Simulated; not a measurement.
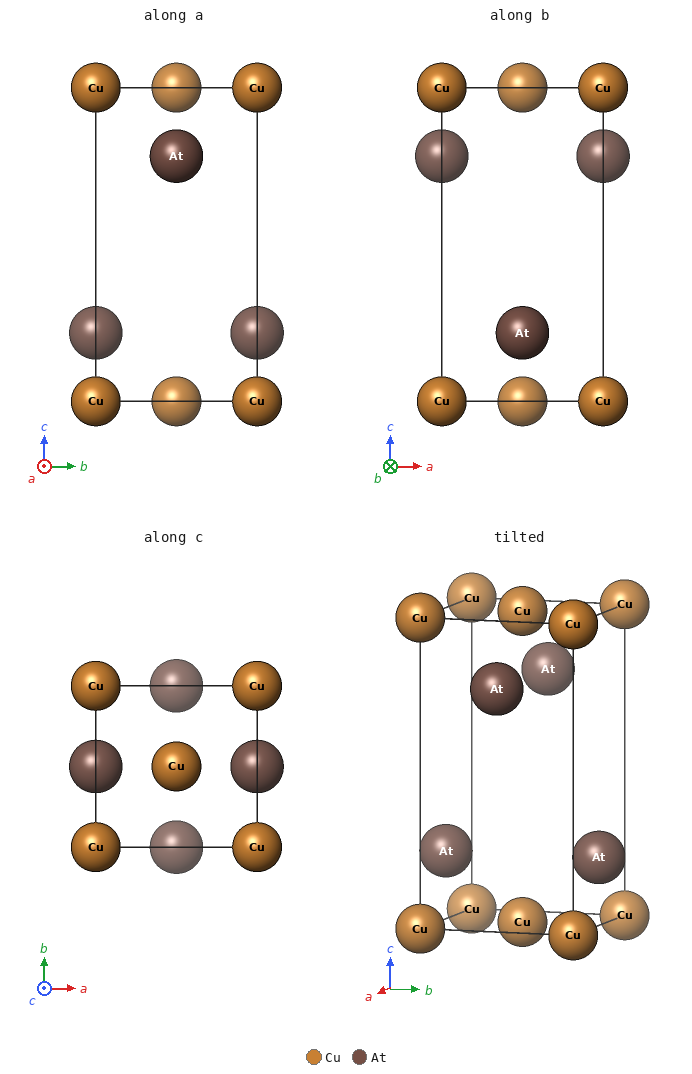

An orthographic spheres-only view of the structure, along the a axis, along the b axis, along the c axis and slightly off an axis. The frame is the conventional unit cell; atoms at its boundary are shown with their periodic copies.

Lattice parameters: a = 4.0985 Å, b = 4.0985 Å, c = 7.9715 Å, α = 90.000°, β = 90.000°, γ = 90.000°.

**Give the structure in the form of a CIF in P1 with every atom of the cell, with free fractional coordinates to two decimals.**

```cif
data_structure
_symmetry_space_group_name_H-M 'P 1'
_symmetry_Int_Tables_number 1
_cell_length_a 4.0985
_cell_length_b 4.0985
_cell_length_c 7.9715
_cell_angle_alpha 90.000
_cell_angle_beta 90.000
_cell_angle_gamma 90.000
_cell_volume 133.91
loop_
_atom_site_label
_atom_site_type_symbol
_atom_site_fract_x
_atom_site_fract_y
_atom_site_fract_z
_atom_site_occupancy
Cu1 Cu 0.50 0.50 0.00 1
Cu2 Cu 0.00 0.00 0.00 1
At1 At 0.50 0.00 0.22 1
At2 At 0.00 0.50 0.78 1
```

Starting structure: a structure type filled with these elements by a generator (whether the compound takes this form wasn't checked). The geometry comes from a coarse first relaxation with the program, DFT LDA, scalar-relativistic, plane waves, PAW.

Run time: the LDA fixed-volume relaxation behind this (4 atoms in its input) took 32 s of wall time on 4 threads (processor not recorded). The program was a development build.
